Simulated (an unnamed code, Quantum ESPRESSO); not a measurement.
# 1T-SnSSe, 1 layer: the gap along the path at a withheld member of a series

Method. Quantum ESPRESSO 7.5, PBE, GBRV ultrasoft. Cell and atoms are first relaxed; each strained cell is then held and the atoms relax in it. A periodic run with 15 Å of vacuum in the starting cell and a dipole correction gives the vacuum levels, and bands follow along a path. The series steps biaxial strain.

| biaxial strain | gap along the path (eV) |
| --- | --- |
| -4 % | 0.623 |
| -3 % | 0.706 |
| -2 % | 0.782 |
| -1 % | 0.853 |
| 0 % | 0.917 |
| 1 % | 0.981 |
| 2 % | 1.035 |
| 3 % | 1.082 |

**Question.** What is the gap along the path at 4 %?

By hand: The rows at 2 % and 3 % give a slope of (1.082 − (1.035))/(3 − (2)) = 0.047, so a straight line gives 1.129 eV. A parabola through these and the row at 1 % gives 1.122 eV.

**The withheld run.** 1.118 eV. The line misses by +0.011 and the parabola by +0.004 eV. The parabola does better.

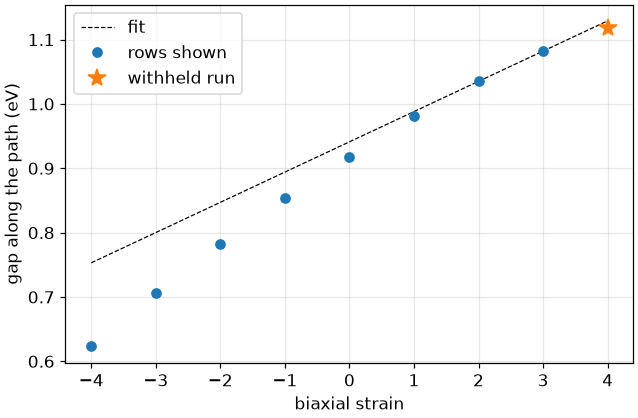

The rows shown, the fit and the withheld run.

**Limits.** Semilocal gaps are too small; the 1×1 cell can't ripple over many cells under compression as a free sheet would. No spin-orbit coupling.

Measured cost of this study's runs, whether or not they are used above (PBE, SnSeS, 3 atoms), all on 4 MPI ranks of Arm Neoverse V1, shared host:

| program | run | k-mesh | cutoff | runs | wall time |
| --- | --- | --- | --- | --- | --- |
| Quantum ESPRESSO's pw.x | relaxation of atoms | 12×12×1 | 50 Ry | 9 | 31 s to 2.9 min each |
| Quantum ESPRESSO's pw.x | SCF | 12×12×1 | 40 Ry | 9 | 55 to 63 s each |
| Quantum ESPRESSO's pp.x | post-processing | – | – | 9 | 1.1 to 1.2 s each |
| Quantum ESPRESSO's pw.x | bands at fixed density | – | 40 Ry | 9 | 29 to 30 s each |

Each time is that of one step. Some steps read the files of earlier runs, which need not all be listed here.
